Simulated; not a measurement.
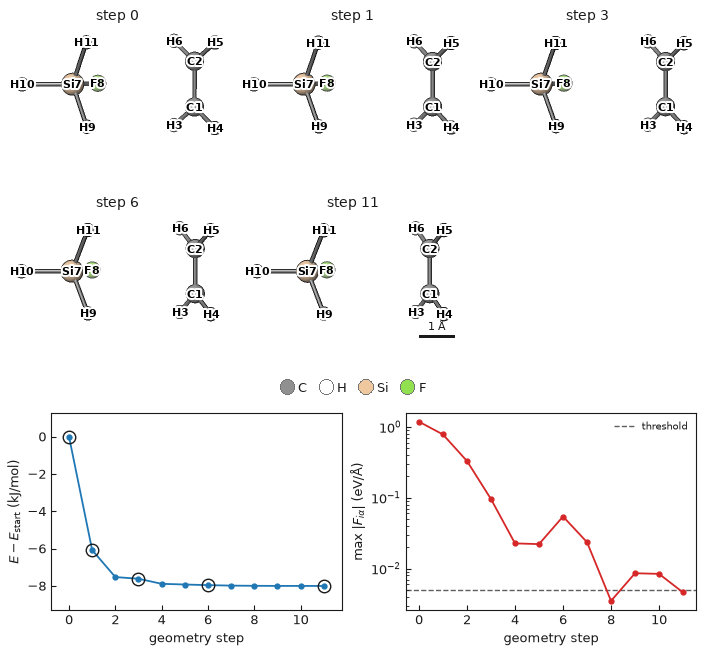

Frames of a relaxation of C$_{2}$H$_{7}$FSi, marked on the history of the run. The picture is a ball-and-stick view, seen face on.

Method: RKS PBE0-D4/def2-TZVP. Settings: force threshold 0.005 eV/Å; at most 200 steps.

Question: What happens along the run?

Answer: After 11 geometry steps the energy has fallen by 8.00 kJ/mol. Largest force component: 1.2 eV/Å at the start, 0.0046 eV/Å at the end. The forces were under the threshold at step 8 (counted from 0), but the run went on from there. The atom that moves furthest after the best rigid fit is H6 (0.22 Å). By element the largest moves are H 0.22 Å, F 0.18 Å, C 0.02 Å, Si 0.01 Å. Near-neighbour distances that change, for instance: Si7–F8 1.646 → 1.602 Å, Si7–H10 1.503 → 1.484 Å, C1–C2 1.342 → 1.324 Å, C1–H3 1.102 → 1.085 Å. The run took 16 s on 4 threads of Intel Xeon 6975P-C, with other jobs on the host. From step 0 to 1: F8 moves most (0.17 Å), energy −6.08 kJ/mol. From step 1 to 3: H atoms move most (0.07 Å), energy −1.54 kJ/mol. From step 3 to 6: H4 moves most (0.11 Å), energy −0.34 kJ/mol. From step 6 to 11: H4 moves most (0.06 Å), energy −0.04 kJ/mol.

| step | E − E(0), kJ/mol | largest force component, eV/Å |
| --- | --- | --- |
| 0 | 0.00 | 1.1877 |
| 1 | -6.08 | 0.7835 |
| 2 | -7.53 | 0.3302 |
| 3 | -7.62 | 0.0957 |
| 4 | -7.89 | 0.0227 |
| 5 | -7.93 | 0.0222 |
| 6 | -7.96 | 0.0544 |
| 7 | -7.99 | 0.0236 |
| 8 | -8.00 | 0.0035 |
| 9 | -8.00 | 0.0086 |
| 10 | -8.00 | 0.0084 |
| 11 | -8.00 | 0.0046 |

Limits of the set-up: the start holds two separate molecules, 2.6 Å apart at their closest, whose relative position is a soft coordinate.
